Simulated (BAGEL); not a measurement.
# C4H6O (SMILES C=CCC=O): a chain of runs

Aim: a single-point energy (HF/6-31G), then a single-point energy (CASPT2(2,2)/6-31G) of C4H6O. 

The calculation is run with BAGEL 1.2.2.

3 further runs of the same task are left out: 1 that didn't finish, 2 set aside as unsound or not needed.

### 1 The system as given

The species is C4H6O (11 atoms), meant as a singlet with charge 0. As SMILES, `C=CCC=O`. The coordinates come from a PBE0-D4/def2-TZVP relaxation. This is one conformer, not always the lowest.

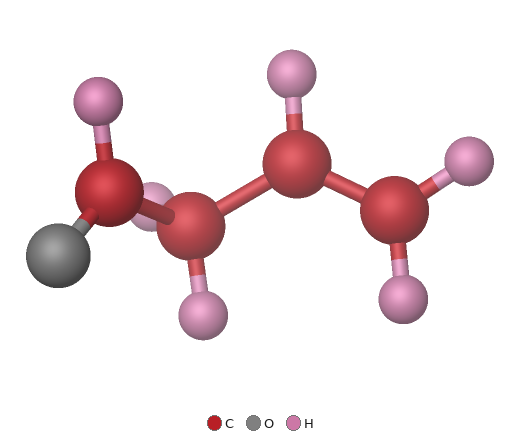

Viewed from a chosen angle; carbon red, oxygen grey, hydrogen pink.

### 2 The energy at HF/6-31G (density fitting with cc-pvqz-jkfit) (run 1)

Input file job.json:

```json
{ "bagel": [

{
  "title": "molecule",
  "basis": "6-31g",
  "df_basis": "cc-pvqz-jkfit",
  "angstrom": true,
  "geometry": [
    { "atom": "C", "xyz": [      -1.818400,      -0.378600,      -0.107100 ] },
    { "atom": "C", "xyz": [      -0.558700,      -0.600800,       0.237100 ] },
    { "atom": "C", "xyz": [       0.623700,      -0.037000,      -0.482600 ] },
    { "atom": "C", "xyz": [       1.460800,       0.837600,       0.414300 ] },
    { "atom": "O", "xyz": [       1.853900,       1.930900,       0.120800 ] },
    { "atom": "H", "xyz": [      -2.640400,      -0.809100,       0.452400 ] },
    { "atom": "H", "xyz": [      -2.072200,       0.237700,      -0.963600 ] },
    { "atom": "H", "xyz": [      -0.345500,      -1.222800,       1.104200 ] },
    { "atom": "H", "xyz": [       1.279500,      -0.858900,      -0.806100 ] },
    { "atom": "H", "xyz": [       0.333900,       0.535000,      -1.365200 ] },
    { "atom": "H", "xyz": [       1.708600,       0.393000,       1.404000 ] }
  ]
},

{ "title": "hf" },

{ "title": "print", "file": "orbitals.molden", "orbitals": true }

]}
```

On the command line:

```sh
$ BAGEL_NUM_THREADS=1 BAGEL job.json > job.out
```

Output:

```text
* using 1 threads per process

  ===============================================================
  ===============================================================

  *** Geometry ***

  { "atom" : "C", "xyz" : [     -3.436278,     -0.715450,     -0.202390 ] },
  { "atom" : "C", "xyz" : [     -1.055790,     -1.135347,      0.448054 ] },
  { "atom" : "C", "xyz" : [      1.178622,     -0.069920,     -0.911982 ] },
  { "atom" : "C", "xyz" : [      2.760512,      1.582835,      0.782914 ] },
  { "atom" : "O", "xyz" : [      3.503363,      3.648872,      0.228279 ] },
  { "atom" : "H", "xyz" : [     -4.989633,     -1.528977,      0.854912 ] },
  { "atom" : "H", "xyz" : [     -3.915890,      0.449188,     -1.820940 ] },
  { "atom" : "H", "xyz" : [     -0.652900,     -2.310757,      2.086636 ] },
  { "atom" : "H", "xyz" : [      2.417905,     -1.623086,     -1.523308 ] },
  { "atom" : "H", "xyz" : [      0.630980,      1.011003,     -2.579854 ] },
  { "atom" : "H", "xyz" : [      3.228786,      0.742662,      2.653175 ] },

  Number of auxiliary basis functions:      836

  Since a DF basis is specified, we compute 2- and 3-index integrals:
    o Being stored without compression. Storage requirement is 0.022 GB

  Number of basis functions:       57
  Number of electrons      :       38

    * METHOD: MOLECULE                             1.91

  *** RHF ***

  === Nuclear Repulsion ===
   155.8644012606

      * DIIS with orbital gradients will be used.

  === RHF iteration (6-31g) ===
      0       -229.46403419          0.02566486           0.16
      1       -229.57889012          0.02033415           0.15
      2       -229.68540681          0.00260855           0.15
      3       -229.68864900          0.00083148           0.15
      4       -229.68904749          0.00029105           0.15
      5       -229.68913206          0.00012169           0.16
      6       -229.68914181          0.00006042           0.15
      7       -229.68914426          0.00001039           0.15
      8       -229.68914434          0.00000341           0.15
      9       -229.68914435          0.00000172           0.15
     10       -229.68914435          0.00000065           0.15
     11       -229.68914435          0.00000023           0.15
     12       -229.68914435          0.00000009           0.15
     13       -229.68914435          0.00000005           0.16
     14       -229.68914435          0.00000003           0.16
     15       -229.68914435          0.00000001           0.16
     16       -229.68914435          0.00000001           0.15
    * SCF iteration converged.

    * Permanent dipole moment:
           (    0.513330,     1.188886,    -0.145792) a.u.

    * METHOD: HF                                   2.93

    * METHOD: PRINT                                0.01

  ===============================================================
```

Run time: 5.4 s. Hardware: 1 thread of Intel Xeon Platinum 8259CL at 2.50GHz (Skylake/Cascade Lake), shared host; peak memory 0.14 GiB.

### 3 A single-point energy at CASPT2(2,2)/6-31G (density fitting with cc-pvqz-jkfit, 2 states averaged) (run 2)

Input file caspt2.json:

```json
{ "bagel": [

{
  "title": "molecule",
  "basis": "6-31g",
  "df_basis": "cc-pvqz-jkfit",
  "angstrom": true,
  "geometry": [
    { "atom": "C", "xyz": [   -1.818400,   -0.378600,   -0.107100 ] },
    { "atom": "C", "xyz": [   -0.558700,   -0.600800,    0.237100 ] },
    { "atom": "C", "xyz": [    0.623700,   -0.037000,   -0.482600 ] },
    { "atom": "C", "xyz": [    1.460800,    0.837600,    0.414300 ] },
    { "atom": "O", "xyz": [    1.853900,    1.930900,    0.120800 ] },
    { "atom": "H", "xyz": [   -2.640400,   -0.809100,    0.452400 ] },
    { "atom": "H", "xyz": [   -2.072200,    0.237700,   -0.963600 ] },
    { "atom": "H", "xyz": [   -0.345500,   -1.222800,    1.104200 ] },
    { "atom": "H", "xyz": [    1.279500,   -0.858900,   -0.806100 ] },
    { "atom": "H", "xyz": [    0.333900,    0.535000,   -1.365200 ] },
    { "atom": "H", "xyz": [    1.708600,    0.393000,    1.404000 ] }
  ]
},
{ "title": "hf" },
{ "title": "casscf", "nstate": 2, "nact": 2, "nclosed": 18, "active": [12, 27], "maxiter": 200, "natocc": true },
{ "title": "print", "file": "orbitals.molden", "orbitals": true },
{ "title": "smith", "method": "caspt2", "ms": true, "xms": true, "sssr": true, "shift": 0.5, "shift_imag": true }

]}
```

On the command line:

```sh
$ BAGEL_NUM_THREADS=1 BAGEL caspt2.json > caspt2.out
```

Output:

```text
* using 1 threads per process

  ===============================================================
  ===============================================================

  *** Geometry ***

  { "atom" : "C", "xyz" : [     -3.436278,     -0.715450,     -0.202390 ] },
  { "atom" : "C", "xyz" : [     -1.055790,     -1.135347,      0.448054 ] },
  { "atom" : "C", "xyz" : [      1.178622,     -0.069920,     -0.911982 ] },
  { "atom" : "C", "xyz" : [      2.760512,      1.582835,      0.782914 ] },
  { "atom" : "O", "xyz" : [      3.503363,      3.648872,      0.228279 ] },
  { "atom" : "H", "xyz" : [     -4.989633,     -1.528977,      0.854912 ] },
  { "atom" : "H", "xyz" : [     -3.915890,      0.449188,     -1.820940 ] },
  { "atom" : "H", "xyz" : [     -0.652900,     -2.310757,      2.086636 ] },
  { "atom" : "H", "xyz" : [      2.417905,     -1.623086,     -1.523308 ] },
  { "atom" : "H", "xyz" : [      0.630980,      1.011003,     -2.579854 ] },
  { "atom" : "H", "xyz" : [      3.228786,      0.742662,      2.653175 ] },

  Number of auxiliary basis functions:      836

  Since a DF basis is specified, we compute 2- and 3-index integrals:
    o Being stored without compression. Storage requirement is 0.022 GB

  Number of basis functions:       57
  Number of electrons      :       38

    * METHOD: MOLECULE                             0.99

  *** RHF ***

  === Nuclear Repulsion ===
   155.8644012606

      * DIIS with orbital gradients will be used.

  === RHF iteration (6-31g) ===
      0       -229.46403419          0.02566486           0.15
      1       -229.57889012          0.02033415           0.14
      2       -229.68540681          0.00260855           0.14
      3       -229.68864900          0.00083148           0.14
      4       -229.68904749          0.00029105           0.14
      5       -229.68913206          0.00012169           0.15
      6       -229.68914181          0.00006042           0.14
      7       -229.68914426          0.00001039           0.14
      8       -229.68914434          0.00000341           0.14
      9       -229.68914435          0.00000172           0.14
     10       -229.68914435          0.00000065           0.14
     11       -229.68914435          0.00000023           0.14
     12       -229.68914435          0.00000009           0.13
     13       -229.68914435          0.00000005           0.10
     14       -229.68914435          0.00000003           0.10
     15       -229.68914435          0.00000001           0.10
     16       -229.68914435          0.00000001           0.10
    * SCF iteration converged.

    * Permanent dipole moment:
           (    0.513330,     1.188886,    -0.145792) a.u.

    * METHOD: HF                                   2.49

  ---------------------------
      CASSCF calculation
  ---------------------------

    ==== Active orbitals : =====
         Orbital 12
         Orbital 27
    ============================

    * nstate   :      2
    * nclosed  :     18
    * nact     :      2
    * nvirt    :     37
  === CASSCF iteration (6-31g) ===

    * Using the second-order algorithm

      0  0      -229.68927279     6.25e-03      0.06
      0  1      -228.89746295     0.00e+00      0.06

      1  0      -229.68770233     1.96e-03      1.05
      1  1      -228.91803894     0.00e+00      1.05

      2  0      -229.68740411     2.55e-03      1.15
      2  1      -228.93492917     0.00e+00      1.15

      3  0      -229.68683079     3.73e-03      1.19
      3  1      -228.96885995     0.00e+00      1.19

      4  0      -229.68460627     5.48e-03      0.80
      4  1      -229.11190158     0.00e+00      0.80

      5  0      -229.68467930     5.06e-03      0.59
      5  1      -229.15770811     0.00e+00      0.59

      6  0      -229.68361652     4.67e-03      0.71
      6  1      -229.31751761     0.00e+00      0.71

      7  0      -229.66120447     4.88e-03      0.64
      7  1      -229.42053190     0.00e+00      0.64

      8  0      -229.68325444     7.49e-03      0.64
      8  1      -229.50900320     0.00e+00      0.64

      9  0      -229.67566824     2.24e-03      0.77
      9  1      -229.53866055     0.00e+00      0.77

     10  0      -229.67910172     1.64e-04      0.66
     10  1      -229.53732179     0.00e+00      0.66

     11  0      -229.67934608     2.92e-06      0.81
     11  1      -229.53708761     0.00e+00      0.81

     12  0      -229.67934748     7.01e-07      0.75
     12  1      -229.53708623     0.00e+00      0.75

     13  0      -229.67934748     1.75e-07      0.51
     13  1      -229.53708623     0.00e+00      0.51

     14  0      -229.67934748     4.39e-08      0.54
     14  1      -229.53708623     0.00e+00      0.54

     15  0      -229.67934748     1.10e-08      0.56
     15  1      -229.53708623     0.00e+00      0.56

     16  0      -229.67934748     2.73e-09      0.48
     16  1      -229.53708623     0.00e+00      0.48

    * Second-order optimization converged. *

     guess   0:   closed 1.                   open ..
     guess   1:   closed ..                   open 11

  === FCI iteration ===

      0  0      -229.67907117     5.87e-03      0.00
      0  1      -229.53708623     1.15e-06      0.00

      1  0 *    -229.67934748     6.67e-16      0.00
      1  1 *    -229.53708623     8.10e-16      0.00

     * ci vector, state   0, <S^2> = 0.0000
       2.     0.9997227753

     * ci vector, state   1, <S^2> = 0.0000
       ab    -0.7071067546
       ba    -0.7071067546

    * METHOD: CASSCF                              12.17

    * METHOD: PRINT                                0.01

  === SMITH program ===

    * freezing 5 orbitals
    * SS-SR internal contraction is used

    * Approximate memory requirement for SMITH calulation per MPI process:
      o Storage requirement for T-amplitude, lambda, and residual is 0.02 GB
      o Storage requirement for MO integrals is 0.00 GB

  ++ State-averaged Fock matrix over basis states ++

                         0                   1
     0       -0.6680612920       -0.0000806178
     1       -0.0000806178       -0.2706808420

  ++ Extended multi-state CASPT2 (XMS-CASPT2) rotation matrix ++

                         0                   1
     0       -0.9999999794        0.0002028732
     1       -0.0002028732       -0.9999999794

  ++ Reference energies in XMS basis ++

                         0                   1
     0     -229.6793474733        0.0000288610
     1        0.0000288610     -229.5370862318

    * Calculating and saving rdm4f

    * Zeroth order energy : state  0       -0.6680613083
    * Zeroth order energy : state  1       -0.2706808257

    * CASPT2 iteration is performed using orthogonal basis

      -------------------------------------------  CASPT2 iteration  ---------------------------------------------------
       #      aibj      arbs      arbi      airj      risj      airs      arst      rist         Etot      error   time
      ------------------------------------------------------------------------------------------------------------------

       0  -0.32636  -0.00865  -0.04826  -0.04621  -0.01623  -0.02086  -0.00133  -0.00443   -0.4723218  0.0008740   0.11
       1  -0.32644  -0.00866  -0.04830  -0.04624  -0.01628  -0.02089  -0.00134  -0.00445   -0.4725903  0.0000351   0.08
       2  -0.32644  -0.00866  -0.04829  -0.04624  -0.01628  -0.02089  -0.00134  -0.00445   -0.4725909  0.0000018   0.08
       3  -0.32644  -0.00866  -0.04829  -0.04624  -0.01628  -0.02089  -0.00134  -0.00445   -0.4725909  0.0000001   0.08

       0  -0.32650  -0.00292  -0.04706  -0.04037  -0.00608  -0.02747  -0.00249  -0.00891   -0.4617898  0.0008991   0.09
       1  -0.32654  -0.00291  -0.04708  -0.04039  -0.00611  -0.02755  -0.00250  -0.00898   -0.4620699  0.0000591   0.08
       2  -0.32654  -0.00291  -0.04708  -0.04039  -0.00611  -0.02755  -0.00250  -0.00898   -0.4620713  0.0000044   0.08
       3  -0.32654  -0.00291  -0.04708  -0.04040  -0.00611  -0.02755  -0.00250  -0.00898   -0.4620713  0.0000003   0.07

      ------------------------------------------------------------------------------------------------------------------

    * CASPT2 energy : state  0     -230.1733201868
        w/o shift correction       -230.1519383349
        reference weight              0.8479648844

    * CASPT2 energy : state  1     -230.0231629880
        w/o shift correction       -229.9991575095
        reference weight              0.8458645837

    * MS-CASPT2 Heff
           -230.1733201868        0.0002943789
              0.0002943789     -230.0231629880

    * MS-CASPT2 rotation matrix
             -0.9999980783       -0.0019604600
              0.0019604600       -0.9999980783

    * XMS-CASPT2 rotation matrix
              0.9999984554        0.0017575872
             -0.0017575872        0.9999984554

    * MS-CASPT2 energy : state  0     -230.1733207639
    * MS-CASPT2 energy : state  1     -230.0231624109

    * METHOD: SMITH                                1.13

  ===============================================================
```

It took 17 s on 1 thread of Intel Xeon Platinum 8259CL at 2.50GHz (Skylake/Cascade Lake), shared host; peak memory 0.14 GiB.

### 4 What came out

```
                                                                   quantity          value
                                              run 1, HF/6-31G: total energy  -229.68914 Eh
                                             run 1, HF/6-31G: dipole moment         3.31 D
                                               run 1, HF/6-31G: HOMO energy      -10.15 eV
                                               run 1, HF/6-31G: LUMO energy        3.70 eV
                                             run 1, HF/6-31G: HOMO–LUMO gap       13.85 eV
                  run 2, CASPT2(2,2)/6-31G: energy of the lowest of 2 roots  -230.17332 Eh
run 2, CASPT2(2,2)/6-31G: lowest excitation energy within this active space        4.09 eV
```

The orbitals (run 2, CASPT2(2,2)/6-31G) are averaged over several states, so each root lies above its own optimum (it can stand above Hartree-Fock), and forces and dipoles share that bias.
